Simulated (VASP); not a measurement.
**Geometry relaxation, with input and output: Li2TaO3 (part 1 of 6)**

- system: Li2TaO3 (P6mm, 6 atoms in the cell)
- method: Kohn-Sham DFT of a periodic cell, PBE, VASP PAW PBE potentials, recommended, no spin polarisation (VASP 6.6.1)

The structure was built on a prototype by a generator; it need not be a known phase. The run did not end well.

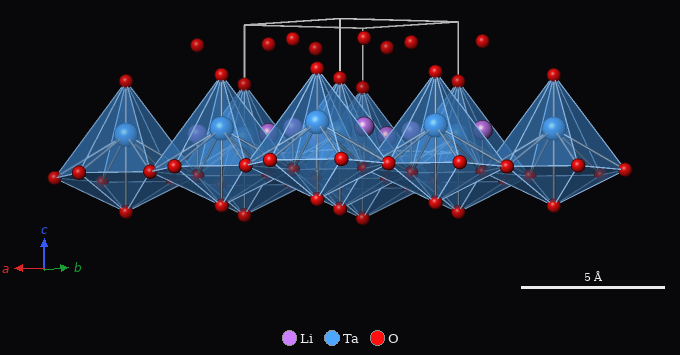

**Figure 1.** The starting structure (polyhedral view of the cell of the calculation, repeated 2 × 2 × 1, seen at an oblique angle; polyhedra are completed across the faces of the cell).

**INCAR**
```
SYSTEM = Li2TaO3
  PREC = Normal
  ENCUT = 520
  EDIFF = 1E-4
  ISMEAR = 0
  SIGMA = 0.15
  LREAL = .FALSE.
  LASPH = .TRUE.
  NELM = 60
  ALGO = Fast
  ISIF = 3
  LWAVE = .FALSE.
  LCHARG = .FALSE.
  GGA = PE
  IBRION = 2
  NSW = 24
  EDIFFG = -0.08
```

**KPOINTS**
```
regular mesh
0
G
  4 4 3
  0 0 0
```

**POSCAR**
```
Li2TaO3
1.0
    4.3994728300      0.0000000000      0.0000000000
   -2.1997364100      3.8100552300      0.0000000000
    0.0000000000      0.0000000000      4.5882373200
Li Ta O
2 1 3
Direct
    0.3333333300      0.6666666700      0.1309410600
    0.6666666700      0.3333333300      0.1309410600
    0.0000000000      0.0000000000      0.1340638300
    0.0000000000      0.0000000000      0.5429713000
    0.3333333300      0.6666666700      0.8104520000
    0.6666666700      0.3333333300      0.8104520000
```

Launch command:
```bash
cat potpaw_PBE.64/Li_sv/POTCAR potpaw_PBE.64/Ta_pv/POTCAR potpaw_PBE.64/O/POTCAR > POTCAR
mpirun -np 1 vasp_std > vasp.out
```

**OSZICAR**
```
N       E                     dE             d eps       ncg     rms          rms(c)
DAV:   1     0.298724764849E+03    0.29872E+03   -0.17492E+04   336   0.170E+03
DAV:   2    -0.515128937572E+01   -0.30388E+03   -0.29403E+03   397   0.434E+02
DAV:   3    -0.373672064547E+02   -0.32216E+02   -0.31589E+02   532   0.114E+02
DAV:   4    -0.392321861938E+02   -0.18650E+01   -0.18520E+01   500   0.253E+01
DAV:   5    -0.392804576993E+02   -0.48272E-01   -0.48268E-01   457   0.357E+00    0.217E+01
RMM:   6    -0.383355877026E+02    0.94487E+00   -0.77725E+01   432   0.409E+01    0.222E+01
RMM:   7    -0.288394220841E+02    0.94962E+01   -0.10620E+01   349   0.210E+01    0.699E+00
RMM:   8    -0.283700042817E+02    0.46942E+00   -0.19139E+00   411   0.819E+00    0.419E+00
RMM:   9    -0.283807109474E+02   -0.10707E-01   -0.18749E+00   439   0.745E+00    0.188E+00
RMM:  10    -0.283634808824E+02    0.17230E-01   -0.45610E-01   475   0.335E+00    0.882E-01
RMM:  11    -0.283831648044E+02   -0.19684E-01   -0.25406E-01   480   0.209E+00    0.102E+00
RMM:  12    -0.284270102528E+02   -0.43845E-01   -0.14116E-01   458   0.201E+00    0.200E+00
RMM:  13    -0.283794379390E+02    0.47572E-01   -0.70181E-02   451   0.132E+00    0.104E-01
RMM:  14    -0.283847773991E+02   -0.53395E-02   -0.52913E-02   472   0.777E-01    0.218E-01
RMM:  15    -0.283860521843E+02   -0.12748E-02   -0.20685E-02   442   0.509E-01    0.441E-02
RMM:  16    -0.283874502787E+02   -0.13981E-02   -0.14386E-02   406   0.358E-01    0.971E-02
RMM:  17    -0.283884390925E+02   -0.98881E-03   -0.95113E-03   373   0.270E-01    0.150E-01
RMM:  18    -0.283888321070E+02   -0.39301E-03   -0.71154E-03   369   0.228E-01    0.236E-02
RMM:  19    -0.283892767261E+02   -0.44462E-03   -0.47810E-03   250   0.163E-01    0.278E-02
RMM:  20    -0.283895861497E+02   -0.30942E-03   -0.33308E-03   244   0.140E-01    0.335E-02
RMM:  21    -0.283898265066E+02   -0.24036E-03   -0.25782E-03   230   0.121E-01    0.385E-02
RMM:  22    -0.283899751221E+02   -0.14862E-03   -0.17304E-03   205   0.107E-01    0.344E-02
RMM:  23    -0.283900845204E+02   -0.10940E-03   -0.13454E-03   237   0.997E-02    0.189E-02
RMM:  24    -0.283901681433E+02   -0.83623E-04   -0.95468E-04   183   0.848E-02
   1 F= -.28390168E+02 E0= -.28357037E+02  d E =-.283902E+02
       N       E                     dE             d eps       ncg     rms          rms(c)
DAV:   1    -0.272992720338E+02    0.10908E+01   -0.98400E+02   336   0.271E+02    0.121E+01
RMM:   2    -0.298160190738E+02   -0.25167E+01   -0.38937E+01   384   0.496E+01    0.915E+00
RMM:   3    -0.306785509251E+02   -0.86253E+00   -0.13175E+01   482   0.221E+01    0.880E+00
RMM:   4    -0.306351148214E+02    0.43436E-01   -0.89370E+00   454   0.168E+01    0.344E+00
RMM:   5    -0.306892463280E+02   -0.54132E-01   -0.14806E+00   494   0.727E+00    0.246E+00
RMM:   6    -0.306812025320E+02    0.80438E-02   -0.46221E-01   471   0.475E+00    0.128E+00
RMM:   7    -0.306837176200E+02   -0.25151E-02   -0.18152E-01   490   0.273E+00    0.438E-01
RMM:   8    -0.306911226635E+02   -0.74050E-02   -0.87180E-02   516   0.163E+00    0.325E-01
RMM:   9    -0.306950994586E+02   -0.39768E-02   -0.39247E-02   527   0.933E-01    0.390E-01
RMM:  10    -0.306971987145E+02   -0.20993E-02   -0.18400E-02   508   0.643E-01    0.524E-01
RMM:  11    -0.307010381663E+02   -0.38395E-02   -0.11906E-02   506   0.594E-01    0.735E-01
RMM:  12    -0.307054837901E+02   -0.44456E-02   -0.11591E-02   505   0.605E-01    0.106E+00
RMM:  13    -0.307037155930E+02    0.17682E-02   -0.38170E-03   449   0.340E-01    0.977E-01
RMM:  14    -0.307015436671E+02    0.21719E-02   -0.24311E-03   427   0.269E-01    0.865E-01
RMM:  15    -0.307020347733E+02   -0.49111E-03   -0.11191E-03   339   0.164E-01    0.891E-01
RMM:  16    -0.307020915545E+02   -0.56781E-04   -0.43782E-04   252   0.126E-01
   2 F= -.30702092E+02 E0= -.30672637E+02  d E =-.231192E+01
       N       E                     dE             d eps       ncg     rms          rms(c)
DAV:   1    -0.308394045398E+02   -0.13737E+00   -0.37657E+01   336   0.529E+01    0.289E+00
RMM:   2    -0.308848251556E+02   -0.45421E-01   -0.12671E+00   419   0.818E+00    0.261E+00
RMM:   3    -0.308085332514E+02    0.76292E-01   -0.18160E-01   443   0.358E+00    0.154E+00
RMM:   4    -0.307898895575E+02    0.18644E-01   -0.74922E-02   456   0.189E+00    0.811E-01
RMM:   5    -0.307886824174E+02    0.12071E-02   -0.39171E-02   493   0.131E+00    0.391E-01
RMM:   6    -0.307893798853E+02   -0.69747E-03   -0.19745E-02   500   0.849E-01    0.193E-01
RMM:   7    -0.307892701318E+02    0.10975E-03   -0.63495E-03   474   0.497E-01    0.763E-02
RMM:   8    -0.307897663081E+02   -0.49618E-03   -0.49200E-03   455   0.353E-01    0.727E-02
RMM:   9    -0.307898224653E+02   -0.56157E-04   -0.22222E-03   417   0.248E-01    0.297E-02
RMM:  10    -0.307899233075E+02   -0.10084E-03   -0.10124E-03   355   0.170E-01    0.308E-02
RMM:  11    -0.307899292178E+02   -0.59103E-05   -0.36240E-04   295   0.135E-01
   3 F= -.30789929E+02 E0= -.30760016E+02  d E =-.239976E+01
       N       E                     dE             d eps       ncg     rms          rms(c)
DAV:   1    -0.319573982568E+02   -0.11675E+01   -0.22085E+02   336   0.135E+02    0.644E+00
RMM:   2    -0.332489552468E+02   -0.12916E+01   -0.11627E+01   444   0.268E+01    0.946E+00
RMM:   3    -0.324326497934E+02    0.81631E+00   -0.33509E+00   446   0.127E+01    0.299E+00
RMM:   4    -0.324760003443E+02   -0.43351E-01   -0.10178E+00   507   0.641E+00    0.158E+00
RMM:   5    -0.324809249265E+02   -0.49246E-02   -0.27034E-01   495   0.363E+00    0.513E-01
RMM:   6    -0.324857820840E+02   -0.48572E-02   -0.10613E-01   514   0.209E+00    0.382E-01
RMM:   7    -0.324899674560E+02   -0.41854E-02   -0.52253E-02   522   0.128E+00    0.299E-01
RMM:   8    -0.324899580923E+02    0.93637E-05   -0.20162E-02   493   0.863E-01    0.153E-01
RMM:   9    -0.324910258816E+02   -0.10678E-02   -0.11075E-02   485   0.540E-01    0.115E-01
RMM:  10    -0.324910816524E+02   -0.55771E-04   -0.49357E-03   441   0.384E-01    0.523E-02
RMM:  11    -0.324913185198E+02   -0.23687E-03   -0.25014E-03   393   0.259E-01    0.496E-02
RMM:  12    -0.324913695173E+02   -0.50997E-04   -0.90935E-04   327   0.195E-01
   4 F= -.32491370E+02 E0= -.32463147E+02  d E =-.170144E+01
       N       E                     dE             d eps       ncg     rms          rms(c)
DAV:   1    -0.316344545641E+02    0.85686E+00   -0.73949E+02   336   0.245E+02    0.106E+01
RMM:   2    -0.341788475470E+02   -0.25444E+01   -0.37263E+01   420   0.473E+01    0.107E+01
RMM:   3    -0.337628015805E+02    0.41605E+00   -0.11759E+01   426   0.228E+01    0.472E+00
RMM:   4    -0.342117107517E+02   -0.44891E+00   -0.69625E+00   494   0.125E+01    0.237E+00
RMM:   5    -0.342473070393E+02   -0.35596E-01   -0.11812E+00   486   0.700E+00    0.106E+00
RMM:   6    -0.342558224332E+02   -0.85154E-02   -0.34031E-01   516   0.374E+00    0.774E-01
RMM:   7    -0.342651926715E+02   -0.93702E-02   -0.16405E-01   536   0.228E+00    0.572E-01
RMM:   8    -0.342658122929E+02   -0.61962E-03   -0.10535E-01   527   0.182E+00    0.313E-01
RMM:   9    -0.342685193002E+02   -0.27070E-02   -0.39618E-02   552   0.996E-01    0.281E-01
RMM:  10    -0.342687209098E+02   -0.20161E-03   -0.20778E-02   517   0.711E-01    0.786E-02
RMM:  11    -0.342699755451E+02   -0.12546E-02   -0.14330E-02   508   0.549E-01    0.792E-02
RMM:  12    -0.342705336408E+02   -0.55810E-03   -0.74122E-03   475   0.413E-01    0.249E-02
RMM:  13    -0.342710367190E+02   -0.50308E-03   -0.53916E-03   406   0.323E-01    0.139E-02
RMM:  14    -0.342713505702E+02   -0.31385E-03   -0.33932E-03   328   0.271E-01    0.926E-03
RMM:  15    -0.342716163551E+02   -0.26578E-03   -0.28998E-03   323   0.252E-01    0.128E-02
RMM:  16    -0.342718136295E+02   -0.19727E-03   -0.22027E-03   296   0.237E-01    0.153E-02
RMM:  17    -0.342719735679E+02   -0.15994E-03   -0.18445E-03   278   0.228E-01    0.125E-02
RMM:  18    -0.342720782192E+02   -0.10465E-03   -0.12843E-03   292   0.225E-01    0.970E-03
RMM:  19    -0.342721841091E+02   -0.10589E-03   -0.12455E-03   274   0.219E-01    0.106E-02
RMM:  20    -0.342722788288E+02   -0.94720E-04   -0.11295E-03   265   0.215E-01    0.122E-02
RMM:  21    -0.342723592623E+02   -0.80434E-04   -0.97130E-04   231   0.211E-01
   5 F= -.34272359E+02 E0= -.34242327E+02  d E =-.348243E+01
       N       E                     dE             d eps       ncg     rms          rms(c)
DAV:   1    -0.199972593387E+02    0.14275E+02   -0.26415E+03   341   0.411E+02    0.238E+01
RMM:   2    -0.287110990455E+02   -0.87138E+01   -0.16862E+02   408   0.968E+01    0.133E+01
RMM:   3    -0.307371752195E+02   -0.20261E+01   -0.41421E+01   460   0.435E+01    0.975E+00
RMM:   4    -0.318539699991E+02   -0.11168E+01   -0.23326E+01   509   0.261E+01    0.506E+00
RMM:   5    -0.323130156297E+02   -0.45905E+00   -0.71978E+00   500   0.145E+01    0.355E+00
RMM:   6    -0.323466572361E+02   -0.33642E-01   -0.15703E+00   504   0.812E+00    0.196E+00
RMM:   7    -0.323905519796E+02   -0.43895E-01   -0.85884E-01   517   0.508E+00    0.994E-01
RMM:   8    -0.324068428561E+02   -0.16291E-01   -0.27867E-01   525   0.270E+00    0.573E-01
RMM:   9    -0.324189318639E+02   -0.12089E-01   -0.19765E-01   517   0.230E+00    0.396E-01
RMM:  10    -0.324226389155E+02   -0.37071E-02   -0.85610E-02   523   0.153E+00    0.176E-01
RMM:  11    -0.324273552775E+02   -0.47164E-02   -0.52427E-02   532   0.111E+00    0.167E-01
RMM:  12    -0.324289305229E+02   -0.15752E-02   -0.21653E-02   501   0.885E-01    0.971E-02
RMM:  13    -0.324302811942E+02   -0.13507E-02   -0.15967E-02   482   0.675E-01    0.546E-02
RMM:  14    -0.324310495622E+02   -0.76837E-03   -0.91056E-03   453   0.550E-01    0.145E-02
RMM:  15    -0.324316461479E+02   -0.59659E-03   -0.67086E-03   386   0.455E-01    0.111E-02
RMM:  16    -0.324319772207E+02   -0.33107E-03   -0.39850E-03   357   0.405E-01    0.958E-03
RMM:  17    -0.324322418328E+02   -0.26461E-03   -0.32940E-03   337   0.377E-01    0.101E-02
RMM:  18    -0.324324190160E+02   -0.17718E-03   -0.23883E-03   301   0.356E-01    0.812E-03
RMM:  19    -0.324325704375E+02   -0.15142E-03   -0.21039E-03   321   0.348E-01    0.300E-03
RMM:  20    -0.324326915714E+02   -0.12113E-03   -0.17377E-03   283   0.331E-01    0.344E-03
RMM:  21    -0.324327800218E+02   -0.88450E-04   -0.14095E-03   273   0.321E-01    0.545E-03
RMM:  22    -0.324328560562E+02   -0.76034E-04   -0.12648E-03   280   0.318E-01    0.607E-03
RMM:  23    -0.324329192953E+02   -0.63239E-04   -0.11181E-03   271   0.312E-01    0.695E-03
RMM:  24    -0.324329779563E+02   -0.58661E-04   -0.10545E-03   265   0.307E-01    0.725E-03
RMM:  25    -0.324330576491E+02   -0.79693E-04   -0.12609E-03   255   0.306E-01    0.898E-03
RMM:  26    -0.324330998934E+02   -0.42244E-04   -0.92694E-04   245   0.298E-01
   6 F= -.32433100E+02 E0= -.32407917E+02  d E =-.164317E+01
       N       E                     dE             d eps       ncg     rms          rms(c)
DAV:   1    -0.215235352858E+02    0.10910E+02   -0.22389E+03   376   0.403E+02    0.180E+01
RMM:   2    -0.314557216713E+02   -0.99322E+01   -0.14601E+02   386   0.884E+01    0.110E+01
RMM:   3    -0.330821121223E+02   -0.16264E+01   -0.31162E+01   442   0.361E+01    0.936E+00
RMM:   4    -0.340339546741E+02   -0.95184E+00   -0.19906E+01   489   0.227E+01    0.487E+00
RMM:   5    -0.343239869881E+02   -0.29003E+00   -0.45298E+00   509   0.117E+01    0.281E+00
RMM:   6    -0.343750713352E+02   -0.51084E-01   -0.13074E+00   544   0.657E+00    0.115E+00
RMM:   7    -0.344150233282E+02   -0.39952E-01   -0.53275E-01   562   0.399E+00    0.567E-01
RMM:   8    -0.344350604437E+02   -0.20037E-01   -0.22784E-01   580   0.249E+00    0.188E-01
RMM:   9    -0.344463720776E+02   -0.11312E-01   -0.11877E-01   578   0.174E+00    0.150E-01
RMM:  10    -0.344523427806E+02   -0.59707E-02   -0.65849E-02   562   0.133E+00    0.885E-02
RMM:  11    -0.344557977057E+02   -0.34549E-02   -0.39542E-02   541   0.106E+00    0.830E-02
RMM:  12    -0.344583963856E+02   -0.25987E-02   -0.27940E-02   499   0.894E-01    0.894E-02
RMM:  13    -0.344599020224E+02   -0.15056E-02   -0.18173E-02   464   0.741E-01    0.900E-02
RMM:  14    -0.344608401838E+02   -0.93816E-03   -0.12542E-02   456   0.647E-01    0.129E-01
RMM:  15    -0.344615312911E+02   -0.69111E-03   -0.92192E-03   415   0.577E-01    0.103E-01
RMM:  16    -0.344620617849E+02   -0.53049E-03   -0.72183E-03   396   0.535E-01    0.622E-02
RMM:  17    -0.344624470818E+02   -0.38530E-03   -0.55977E-03   348   0.485E-01    0.465E-02
RMM:  18    -0.344627784700E+02   -0.33139E-03   -0.49425E-03   331   0.463E-01    0.378E-02
RMM:  19    -0.344630407649E+02   -0.26229E-03   -0.41975E-03   325   0.445E-01    0.352E-02
RMM:  20    -0.344632811072E+02   -0.24034E-03   -0.38359E-03   315   0.429E-01    0.263E-02
RMM:  21    -0.344634873695E+02   -0.20626E-03   -0.33958E-03   286   0.415E-01    0.308E-02
RMM:  22    -0.344636810032E+02   -0.19363E-03   -0.32340E-03   279   0.404E-01    0.280E-02
RMM:  23    -0.344638579515E+02   -0.17695E-03   -0.29959E-03   305   0.395E-01    0.243E-02
RMM:  24    -0.344640180067E+02   -0.16006E-03   -0.28171E-03   330   0.392E-01    0.710E-03
RMM:  25    -0.344641818340E+02   -0.16383E-03   -0.27284E-03   327   0.381E-01    0.972E-03
RMM:  26    -0.344643068674E+02   -0.12503E-03   -0.23215E-03   270   0.358E-01    0.102E-02
RMM:  27    -0.344644248872E+02   -0.11802E-03   -0.22294E-03   263   0.354E-01    0.115E-02
RMM:  28    -0.344645543937E+02   -0.12951E-03   -0.23133E-03   300   0.353E-01    0.129E-02
RMM:  29    -0.344646617333E+02   -0.10734E-03   -0.19498E-03   236   0.341E-01    0.379E-03
RMM:  30    -0.344647588161E+02   -0.97083E-04   -0.18583E-03   239   0.337E-01    0.361E-03
RMM:  31    -0.344648561737E+02   -0.97358E-04   -0.18117E-03   244   0.334E-01    0.356E-03
RMM:  32    -0.344649437167E+02   -0.87543E-04   -0.16858E-03   236   0.330E-01    0.383E-03
RMM:  33    -0.344650319596E+02   -0.88243E-04   -0.16765E-03   228   0.328E-01    0.349E-03
RMM:  34    -0.344651145111E+02   -0.82552E-04   -0.16215E-03   245   0.327E-01    0.380E-03
RMM:  35    -0.344651943852E+02   -0.79874E-04   -0.15327E-03   222   0.318E-01    0.420E-03
RMM:  36    -0.344652636563E+02   -0.69271E-04   -0.14080E-03   231   0.315E-01    0.380E-03
RMM:  37    -0.344653402371E+02   -0.76581E-04   -0.14409E-03   223   0.314E-01    0.358E-03
RMM:  38    -0.344654062733E+02   -0.66036E-04   -0.13181E-03   239   0.311E-01    0.353E-03
RMM:  39    -0.344654717153E+02   -0.65442E-04   -0.12810E-03   235   0.309E-01    0.345E-03
RMM:  40    -0.344655347960E+02   -0.63081E-04   -0.12532E-03   233   0.305E-01    0.341E-03
RMM:  41    -0.344655903045E+02   -0.55508E-04   -0.11369E-03   219   0.298E-01    0.307E-03
RMM:  42    -0.344656434213E+02   -0.53117E-04   -0.11100E-03   237   0.294E-01    0.321E-03
RMM:  43    -0.344656863962E+02   -0.42975E-04   -0.96423E-04   214   0.288E-01
   7 F= -.34465686E+02 E0= -.34435249E+02  d E =-.367576E+01
       N       E                     dE             d eps       ncg     rms          rms(c)
DAV:   1    -0.335149653383E+02    0.95068E+00   -0.55410E+02   336   0.205E+02    0.887E+00
RMM:   2    -0.346627153641E+02   -0.11478E+01   -0.27774E+01   402   0.423E+01    0.651E+00
RMM:   3    -0.349749236360E+02   -0.31221E+00   -0.85543E+00   443   0.192E+01    0.411E+00
RMM:   4    -0.350304179889E+02   -0.55494E-01   -0.37788E+00   470   0.106E+01    0.180E+00
RMM:   5    -0.350364324972E+02   -0.60145E-02   -0.76202E-01   488   0.561E+00    0.847E-01
RMM:   6    -0.350436006642E+02   -0.71682E-02   -0.21628E-01   507   0.277E+00    0.514E-01
RMM:   7    -0.350524677366E+02   -0.88671E-02   -0.12288E-01   526   0.164E+00    0.332E-01
RMM:   8    -0.350560641602E+02   -0.35964E-02   -0.63160E-02   509   0.118E+00    0.171E-01
RMM:   9    -0.350578981841E+02   -0.18340E-02   -0.27404E-02   521   0.733E-01    0.604E-02
RMM:  10    -0.350597855814E+02   -0.18874E-02   -0.20679E-02   485   0.520E-01    0.488E-02
RMM:  11    -0.350605054092E+02   -0.71983E-03   -0.81007E-03   434   0.368E-01    0.196E-02
RMM:  12    -0.350610740914E+02   -0.56868E-03   -0.59944E-03   364   0.287E-01    0.233E-02
RMM:  13    -0.350614570376E+02   -0.38295E-03   -0.42579E-03   363   0.258E-01    0.569E-03
RMM:  14    -0.350617971575E+02   -0.34012E-03   -0.36826E-03   291   0.223E-01    0.307E-03
RMM:  15    -0.350620538732E+02   -0.25672E-03   -0.28219E-03   287   0.209E-01    0.471E-03
RMM:  16    -0.350622615525E+02   -0.20768E-03   -0.23127E-03   293   0.196E-01    0.396E-03
RMM:  17    -0.350623821164E+02   -0.12056E-03   -0.13951E-03   265   0.187E-01    0.307E-03
RMM:  18    -0.350625036899E+02   -0.12157E-03   -0.14036E-03   230   0.181E-01    0.317E-03
RMM:  19    -0.350626161556E+02   -0.11247E-03   -0.13298E-03   271   0.180E-01    0.302E-03
RMM:  20    -0.350627169141E+02   -0.10076E-03   -0.11409E-03   222   0.168E-01    0.299E-03
RMM:  21    -0.350627926890E+02   -0.75775E-04   -0.92352E-04   207   0.168E-01
   8 F= -.35062793E+02 E0= -.35042304E+02  d E =-.427286E+01
       N       E                     dE             d eps       ncg     rms          rms(c)
DAV:   1    -0.349893226891E+02    0.73394E-01   -0.31414E+01   336   0.481E+01    0.220E+00
RMM:   2    -0.350305438747E+02   -0.41221E-01   -0.13583E+00   413   0.974E+00    0.134E+00
RMM:   3    -0.350386347503E+02   -0.80909E-02   -0.29405E-01   459   0.407E+00    0.105E+00
RMM:   4    -0.350332417235E+02    0.53930E-02   -0.10038E-01   487   0.229E+00    0.409E-01
RMM:   5    -0.350353486575E+02   -0.21069E-02   -0.33028E-02   504   0.120E+00    0.208E-01
RMM:   6    -0.350365002059E+02   -0.11515E-02   -0.15131E-02   511   0.659E-01    0.130E-01
RMM:   7    -0.350370697103E+02   -0.56950E-03   -0.65004E-03   497   0.407E-01    0.554E-02
RMM:   8    -0.350373882390E+02   -0.31853E-03   -0.41117E-03   455   0.300E-01    0.527E-02
RMM:   9    -0.350375784676E+02   -0.19023E-03   -0.23766E-03   370   0.199E-01    0.143E-02
RMM:  10    -0.350377055951E+02   -0.12713E-03   -0.14273E-03   303   0.156E-01    0.390E-03
RMM:  11    -0.350377902448E+02   -0.84650E-04   -0.97695E-04   277   0.136E-01
   9 F= -.35037790E+02 E0= -.35015608E+02  d E =-.424786E+01
       N       E                     dE             d eps       ncg     rms          rms(c)
DAV:   1    -0.363038723018E+02   -0.12662E+01   -0.17425E+02   352   0.120E+02    0.113E+01
RMM:   2    -0.360448176726E+02    0.25905E+00   -0.95016E+00   388   0.261E+01    0.526E+00
RMM:   3    -0.358941442288E+02    0.15067E+00   -0.16695E+00   433   0.105E+01    0.301E+00
RMM:   4    -0.358603699473E+02    0.33774E-01   -0.92582E-01   450   0.680E+00    0.788E-01
RMM:   5    -0.358700174814E+02   -0.96475E-02   -0.21550E-01   485   0.306E+00    0.530E-01
RMM:   6    -0.358796914354E+02   -0.96740E-02   -0.12474E-01   511   0.183E+00    0.181E-01
```

Run time: the PBE cell relaxation behind this (6 atoms in its input) lasted 3.3 min of wall time on one MPI rank of Intel Xeon Platinum 8559C (Emerald Rapids). The host was shared with other jobs, which can slow a run.
